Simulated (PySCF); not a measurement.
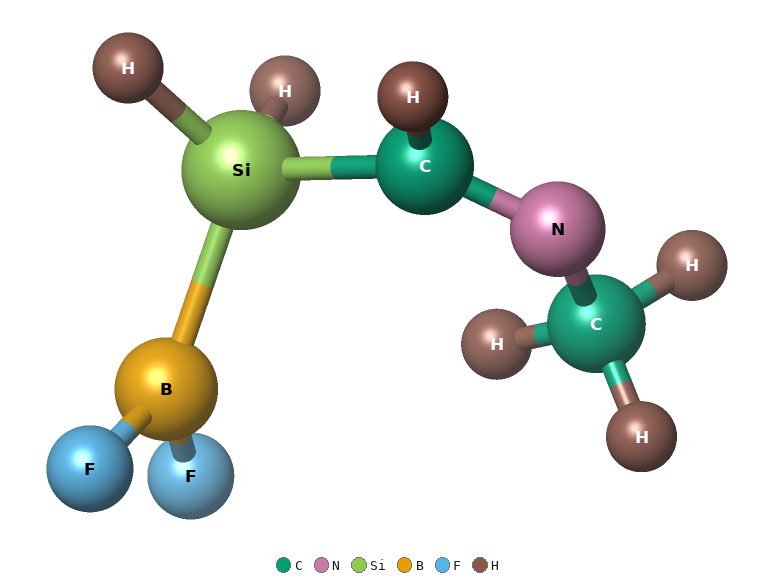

Ball-and-stick drawing of a structure.

The geometry was computed by an optimisation with GFN2-xTB. No frequency run is at hand to confirm it as a minimum.

Which formula does it have?

C₂H₆BF₂NSi, 13 atoms: 2 carbon, 6 hydrogen, 1 boron, 2 fluorine, 1 nitrogen and 1 silicon.

Name functional groups in it.

Among them: imine, Si–H bond.

Give the symmetry (Schoenflies symbol).

C1.

Count the bonded pairs by element.

4 C–H, 2 C–N, 2 B–F, 2 Si–H, 1 C–Si, 1 B–Si.

More results for the same structure follow; atom numbers are the same in all pictures, views and colours differ.

Geometry

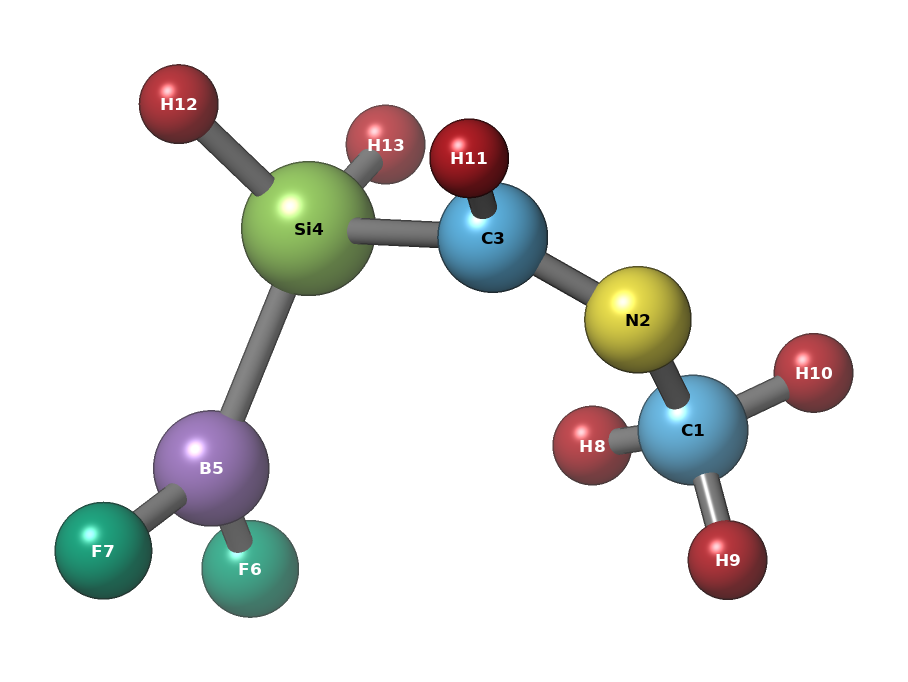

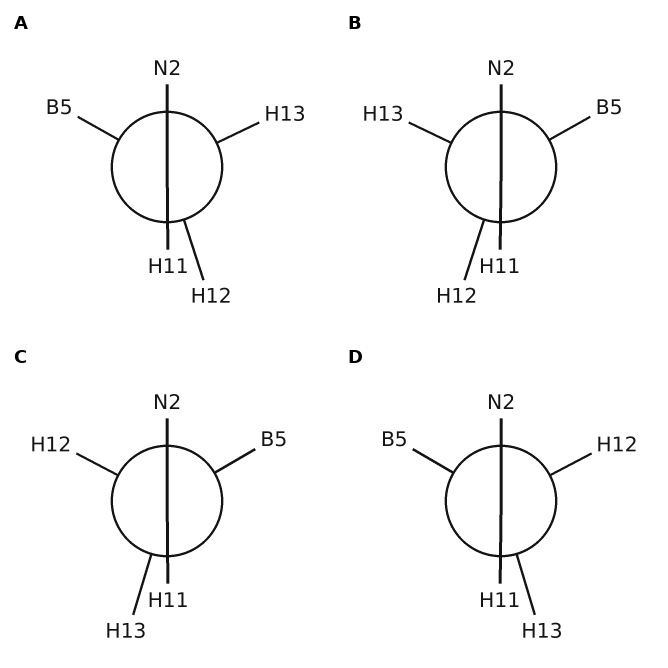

Depth is shown by fading: the farther an atom, the more it takes the colour of the background. Bonds that would overlap in a projection are set slightly apart. No frequency run is at hand to confirm it as a minimum.

Which Newman projection shows the view along C3–Si4, with C3 in front?

B. The torsion angle N2–C3–Si4–B5 is 61°, synclinal (gauche).

Dipole moment

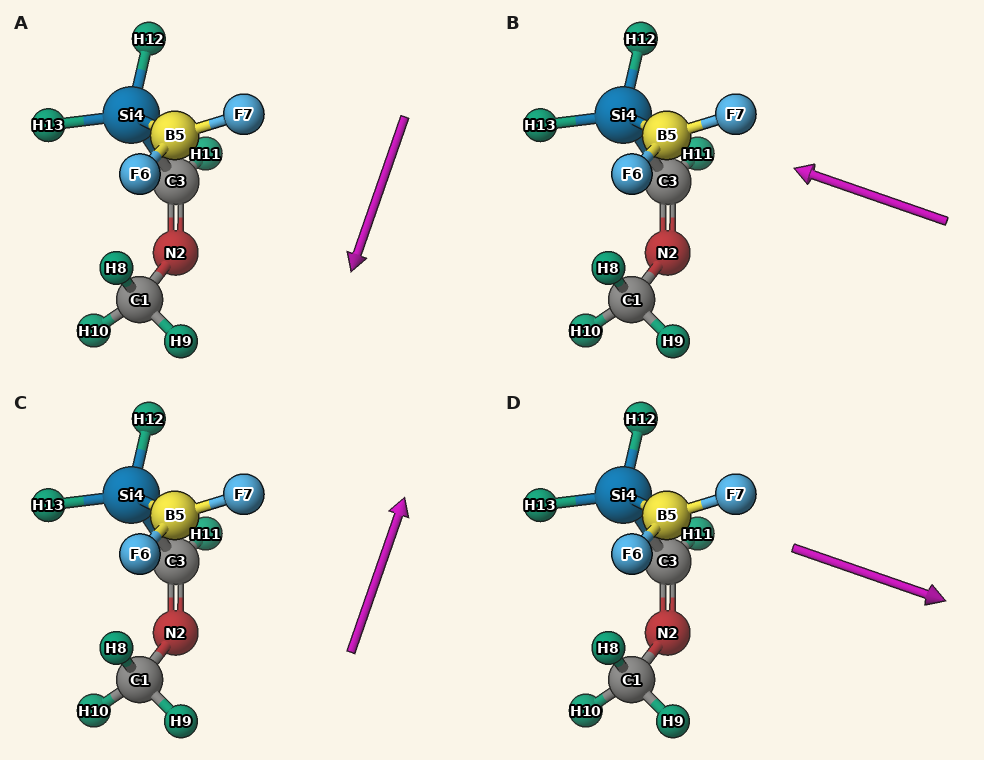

The same molecule four times, each with an arrow. No frequency run is at hand to confirm it as a minimum. Properties computed with B3LYP/pcJ-1, gas phase (PySCF 2.14.0).

Which arrow points along the dipole moment, from the negative to the positive end?

B. The dipole moment is 1.05 D; it points from the side of F7 to the side of H13 (the outermost atoms at the two ends).

Quadrupole coupling

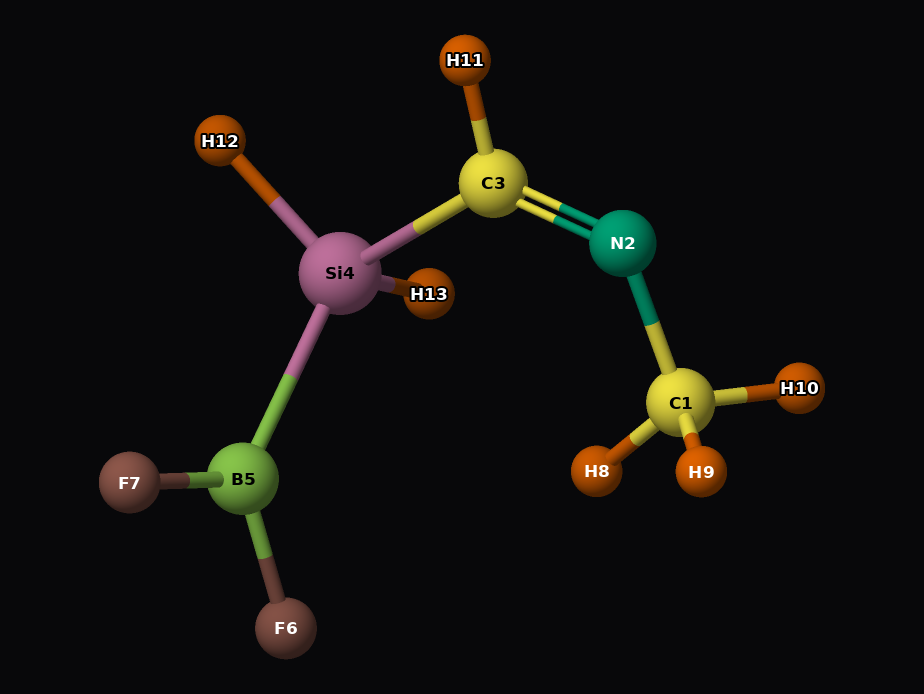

No frequency run is at hand to confirm it as a minimum. Electric field gradients from the ground-state density, B3LYP/pcJ-1 (PySCF 2.14.0), non-relativistic apart from any core potentials.

Give the largest field-gradient component, the quadrupole coupling constant and the asymmetry for 14N at N2 (Q = 20.44 mb), 11B at B5 (Q = 40.59 mb).

| atom | V_zz (a.u.) | e²qQ/h (MHz) | η |
| --- | --- | --- | --- |
| N2 | −1.169 | −5.62 | 0.49 |
| B5 | 0.341 | 3.25 | 0.68 |

Spin–spin coupling

No frequency run is at hand to confirm it as a minimum. Properties computed with B3LYP/pcJ-1 indirect spin-spin coupling, non-relativistic, gas phase (PySCF 2.14.0). Isotopes: 11B, 13C, 19F, 1H, 15N, 29Si.

Give the spin–spin coupling constants of these pairs, with the number of bonds between them: C3/Si4, Si4/H12, Si4/B5, Si4/F7, F6/H13.

```json
{"pair": "C3, Si4", "bonds apart": "1", "J (Hz)": "−41.7"}
{"pair": "Si4, H12", "bonds apart": "1", "J (Hz)": "−210.8"}
{"pair": "Si4, B5", "bonds apart": "1", "J (Hz)": "−142.9"}
{"pair": "Si4, F7", "bonds apart": "2", "J (Hz)": "−65.5"}
{"pair": "F6, H13", "bonds apart": "3", "J (Hz)": "−5.7"}
```

Density functionals are unreliable for couplings to fluorine, so those rows may be far off.

The geometry is semi-empirical. Around B, Si such bond lengths and angles can be off by a tenth of an ångström or more and by several degrees, and values that hang on the shape move with them.

Timing: the B3LYP/pcJ-1 indirect spin-spin coupling run behind this (13 atoms in its input) took 66 s of wall time on one thread (processor not recorded).
